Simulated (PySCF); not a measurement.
# C4H6O (SMILES O[C@H]1[C@H]2C[C@@H]12) at MP2/6-31G

Aim: the vertical ionisation energy of C4H6O at MP2/6-31G, from 2 runs. 

The calculation is run with PySCF 2.14.0.

### 1 The structure to begin with

C4H6O has 11 atoms, charge 0, and is taken as a singlet. SMILES: `O[C@H]1[C@H]2C[C@@H]12`. The coordinates come from a GFN2-xTB relaxation. This is one conformer, not always the lowest.

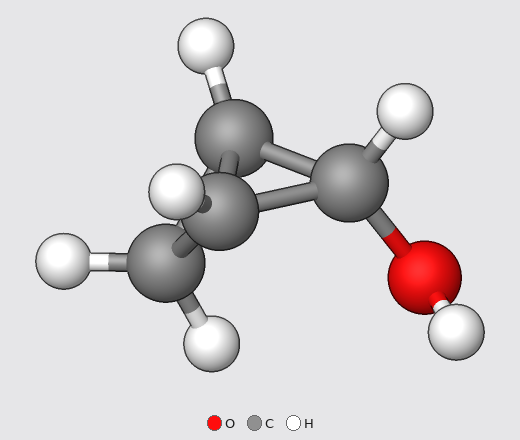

Viewed from a chosen angle; oxygen red, carbon grey, hydrogen white.

### 2 A single-point energy at MP2/6-31G

Input file input.xyz:

```xyz
11

O     -1.106130    -0.069830    -1.472100
C     -0.621170    -0.681520    -0.316540
C      0.825020    -0.566790     0.021320
C      0.854500     0.923760     0.154830
C     -0.186730     0.121380     0.872990
H     -1.989180     0.275670    -1.300030
H     -1.105220    -1.639700    -0.114720
H      1.573460    -1.309310     0.194470
H      0.557420     1.524270    -0.694230
H      1.651070     1.355730     0.747040
H     -0.453030     0.066320     1.906960
```

Input file input.py:

```python
# O[C@H]1[C@H]2C[C@@H]12
from pyscf import gto, mp

mol = gto.M(
    atom='input.xyz',
    verbose=4,
    max_memory=1860,
    spin=0,
    basis='6-31g',
)

mf = mol.RHF()
mf.conv_tol = 1e-10
mf.kernel()
if not mf.converged:
    mf = mf.newton().run(mf.mo_coeff, mf.mo_occ)

pt = mp.MP2(mf, frozen=5).run()
energy = pt.e_tot
print('Final energy', energy)
```

Launch:

```bash
$ OMP_NUM_THREADS=1 python input.py
```

Standard output:

```text
PySCF version 2.14.0

[INPUT] num. atoms = 11
[INPUT] num. electrons = 38
[INPUT] charge = 0
[INPUT] spin (= nelec alpha-beta = 2S) = 0
[INPUT] symmetry False subgroup None
[INPUT] Mole.unit = angstrom
[INPUT] Symbol           X                Y                Z      unit          X                Y                Z       unit  Magmom
[INPUT]  1 O     -1.106130000000  -0.069830000000  -1.472100000000 AA   -2.090282758165  -0.131959575278  -2.781865827972 Bohr   0.0
[INPUT]  2 C     -0.621170000000  -0.681520000000  -0.316540000000 AA   -1.173841176796  -1.287886148414  -0.598173907470 Bohr   0.0
[INPUT]  3 C      0.825020000000  -0.566790000000   0.021320000000 AA    1.559061847289  -1.071077870142   0.040288960976 Bohr   0.0
[INPUT]  4 C      0.854500000000   0.923760000000   0.154830000000 AA    1.614770973441   1.745653404828   0.292586295866 Bohr   0.0
[INPUT]  5 C     -0.186730000000   0.121380000000   0.872990000000 AA   -0.352868559240   0.229374957000   1.649712009484 Bohr   0.0
[INPUT]  6 H     -1.989180000000   0.275670000000  -1.300030000000 AA   -3.759005412462   0.520940800759  -2.456700653718 Bohr   0.0
[INPUT]  7 H     -1.105220000000  -1.639700000000  -0.114720000000 AA   -2.088563107392  -3.098583926449  -0.216789381010 Bohr   0.0
[INPUT]  8 H      1.573460000000  -1.309310000000   0.194470000000 AA    2.973408467958  -2.474237312154   0.367495039444 Bohr   0.0
[INPUT]  9 H      0.557420000000   1.524270000000  -0.694230000000 AA    1.053371136355   2.880452839891  -1.311904567457 Bohr   0.0
[INPUT] 10 H      1.651070000000   1.355730000000   0.747040000000 AA    3.120070112486   2.561958398857   1.411701004095 Bohr   0.0
[INPUT] 11 H     -0.453030000000   0.066320000000   1.906960000000 AA   -0.856102626212   0.125326636581   3.603632130501 Bohr   0.0

nuclear repulsion = 173.76119262025
number of shells = 37
number of NR pGTOs = 134
number of NR cGTOs = 57
basis = 6-31g
ecp = {}

******** <class 'pyscf.scf.hf.RHF'> ********
method = RHF
initial guess = minao
damping factor = 0
level_shift factor = 0
DIIS = <class 'pyscf.scf.diis.CDIIS'>
diis_start_cycle = 1
diis_space = 8
diis_damp = 0
SCF conv_tol = 1e-10
SCF conv_tol_grad = None
SCF max_cycles = 50
direct_scf = True
direct_scf_tol = 1e-13
Set gradient conv threshold to 1e-05
Initial guess from minao.
init E= -231.24743128898
  HOMO = -0.247805518573452  LUMO = 0.145981168588907  gap/eV = 10.71548
cycle= 1 E= -229.531452997297  delta_E= 1.72  |g|= 0.516  |ddm|= 3.27
  HOMO = -0.38353205715645  LUMO = 0.220737084366836  gap/eV = 16.44300
cycle= 2 E= -229.593799220305  delta_E= -0.0623  |g|= 0.274  |ddm|= 0.881
  HOMO = -0.374410148306339  LUMO = 0.224544124181833  gap/eV = 16.29838
cycle= 3 E= -229.608690046588  delta_E= -0.0149  |g|= 0.0524  |ddm|= 0.299
  HOMO = -0.373418770578802  LUMO = 0.2327436496603  gap/eV = 16.49452
cycle= 4 E= -229.609632050486  delta_E= -0.000942  |g|= 0.00939  |ddm|= 0.091
  HOMO = -0.375436650967216  LUMO = 0.231764931991808  gap/eV = 16.52280
cycle= 5 E= -229.609665513919  delta_E= -3.35e-05  |g|= 0.00281  |ddm|= 0.0193
  HOMO = -0.375142327757927  LUMO = 0.231885800767843  gap/eV = 16.51808
cycle= 6 E= -229.609669348456  delta_E= -3.83e-06  |g|= 0.000599  |ddm|= 0.00922
  HOMO = -0.375138743784557  LUMO = 0.231857357831157  gap/eV = 16.51721
cycle= 7 E= -229.609669565898  delta_E= -2.17e-07  |g|= 0.000181  |ddm|= 0.00203
  HOMO = -0.375162471893843  LUMO = 0.23185798221924  gap/eV = 16.51787
cycle= 8 E= -229.609669580816  delta_E= -1.49e-08  |g|= 5.5e-05  |ddm|= 0.00043
  HOMO = -0.375155621212178  LUMO = 0.231861787998177  gap/eV = 16.51779
cycle= 9 E= -229.609669582275  delta_E= -1.46e-09  |g|= 1.02e-05  |ddm|= 0.000122
  HOMO = -0.375155084652103  LUMO = 0.231860063888389  gap/eV = 16.51772
cycle= 10 E= -229.609669582346  delta_E= -7.13e-11  |g|= 3.87e-06  |ddm|= 3.18e-05
  HOMO = -0.375155686361131  LUMO = 0.231860030608164  gap/eV = 16.51774
Extra cycle  E= -229.609669582354  delta_E= -7.28e-12  |g|= 1.76e-06  |ddm|= 7.81e-06
converged SCF energy = -229.609669582354

******** <class 'pyscf.mp.mp2.RMP2'> ********
nocc = 14, nmo = 52
frozen orbitals 5
E(RMP2) = -230.084684309931  E_corr = -0.475014727577571
E(SCS-RMP2) = -230.08157953166  E_corr = -0.471909949306655
E_corr(same-spin) = -0.113201219753573
E_corr(oppo-spin) = -0.361813507823998
Final energy -230.08468430993122
```

Run time: 1.4 s. Hardware: 1 thread of Arm Neoverse V1, shared host; peak memory 0.13 GiB.

### 3 The doublet cation

Input file job.py:

```python
from pyscf import gto, scf, mp

mol = gto.M(
    atom='''
O     -2.090283    -0.131960    -2.781866
C     -1.173841    -1.287886    -0.598174
C      1.559062    -1.071078     0.040289
C      1.614771     1.745653     0.292586
C     -0.352869     0.229375     1.649712
H     -3.759005     0.520941    -2.456701
H     -2.088563    -3.098584    -0.216789
H      2.973408    -2.474237     0.367495
H      1.053371     2.880453    -1.311905
H      3.120070     2.561958     1.411701
H     -0.856103     0.125327     3.603632
''',
    max_memory=1860,
    verbose=3,
    spin=1,
    basis='6-31g',
    charge=1,
    unit='bohr',
)

mf = scf.UHF(mol)
mf.conv_tol = 1e-10
mf.kernel()
if not mf.converged:
    mf = mf.newton().run(mf.mo_coeff, mf.mo_occ)

pt = mp.MP2(mf, frozen=5).run()
etot = pt.e_tot
print(f'total energy: {etot:.8f} hartree')
```

Launch:

```bash
$ OMP_NUM_THREADS=1 python job.py
```

Standard output:

```text
converged SCF energy = -229.286783939953  <S^2> = 0.79050322  2S+1 = 2.0401012
E(UMP2) = -229.734674697094  E_corr = -0.44789075714119
E(SCS-UMP2) = -229.730936690643  E_corr = -0.444152750690324
total energy: -229.73467470 hartree
```

Run time: 1.7 s. Hardware: 1 thread of Arm Neoverse V1, shared host; peak memory 0.14 GiB.

### 4 Outcome

Level: MP2/6-31G, 5 core orbitals frozen.

```
                                                                  quantity          value
                                               singlet C4H6O: total energy  -230.08468 Eh
                       singlet C4H6O: dipole moment (Hartree–Fock density)         2.48 D
                        singlet C4H6O: HOMO energy (Hartree–Fock orbitals)      -10.21 eV
                        singlet C4H6O: LUMO energy (Hartree–Fock orbitals)        6.31 eV
                      singlet C4H6O: HOMO–LUMO gap (Hartree–Fock orbitals)       16.52 eV
                singlet C4H6O: correlation energy (5 core orbitals frozen)     -475.0 mEh
                                              doublet cation: total energy  -229.73467 Eh
doublet cation: HOMO energy (Hartree–Fock orbitals) (highest over α and β)      -18.10 eV
 doublet cation: LUMO energy (Hartree–Fock orbitals) (lowest over α and β)       -7.40 eV
               doublet cation: correlation energy (5 core orbitals frozen)     -447.9 mEh
                         doublet cation: ⟨S²⟩ of the reference determinant          0.791
                        vertical ionisation energy (to the doublet cation)       9.524 eV
```

In words: The vertical ionisation energy comes to 9.52 eV (919 kJ/mol).
